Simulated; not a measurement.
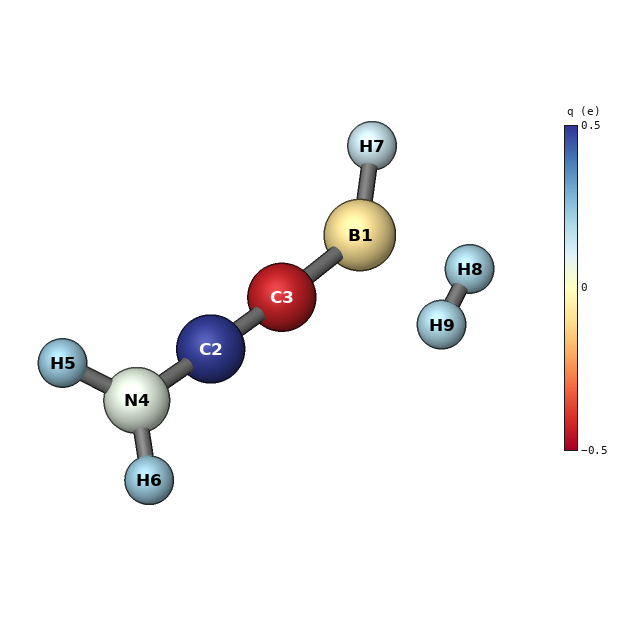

Atoms are coloured by their Mulliken charges. State: charge +1, singlet. The computed structure is the end point of a PBE-D4/def2-SVP optimisation. No frequency run is at hand to confirm it as a minimum. Level of theory: RKS PBE-D4/def2-SVP.

Give the Mulliken charges atom by atom.

| atom | value (e) |
| --- | --- |
| B1 | −0.08 |
| C2 | 0.49 |
| C3 | −0.43 |
| N4 | 0.07 |
| H5 | 0.22 |
| H6 | 0.22 |
| H7 | 0.13 |
| H8 | 0.20 |
| H9 | 0.19 |

Mulliken values depend strongly on the basis set and can even reverse the polarity of a bond.

Timing: the run behind this (9 atoms in its input) needed 25 s (wall time) on 2 threads of Arm Neoverse V2. The host was shared, so the time is rough. The program was a development build.
